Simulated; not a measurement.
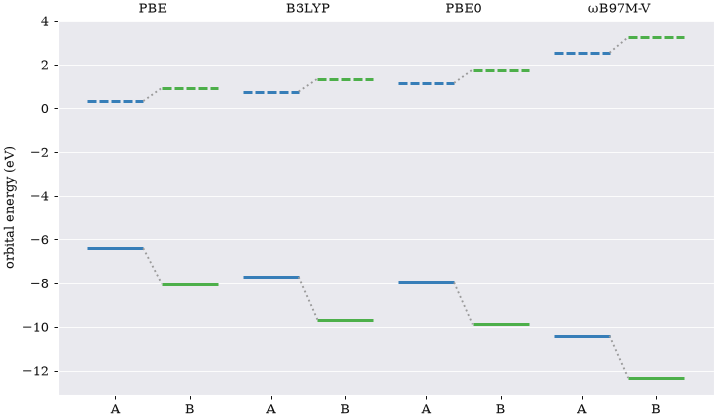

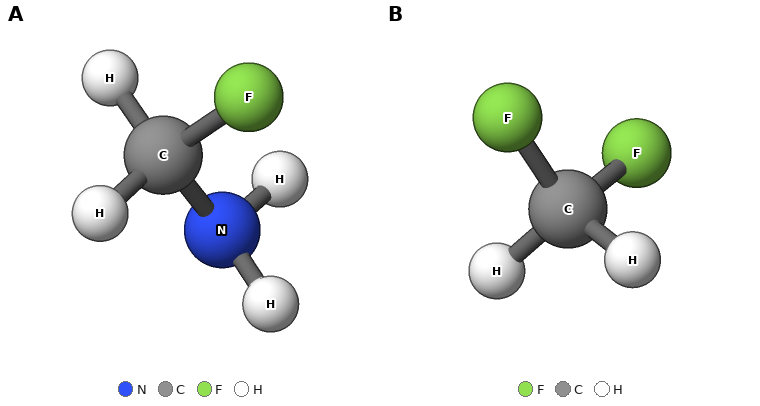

One change: A, CH₄FN (SMILES NCF), becomes B, CH₂F₂ (SMILES FCF). NH₂ on C is replaced by F. HOMO (solid) and LUMO (dashed) computed in def2-TZVPP at PBE0-D4/def2-TZVP geometries, both minima by their frequencies, gas phase. Empty levels above zero depend strongly on the basis.

> What does the change do to HOMO and LUMO?

PBE: the HOMO falls by 1.63 eV, the LUMO rises by 0.60 eV, and the separation goes from 6.73 to 8.97 eV. B3LYP: the HOMO falls by 1.95 eV, the LUMO rises by 0.59 eV, and the separation goes from 8.49 to 11.03 eV. PBE0: the HOMO falls by 1.92 eV, the LUMO rises by 0.61 eV, and the separation goes from 9.13 to 11.66 eV. ωB97M-V: the HOMO falls by 1.93 eV, the LUMO rises by 0.72 eV, and the separation goes from 12.95 to 15.60 eV.

> Do the functionals agree on the effect?

They agree on the direction for both levels; the HOMO shift lies between −1.95 and −1.63 eV and the LUMO shift between 0.59 and 0.72 eV, while the separations themselves differ by up to 6.6 eV between functionals.
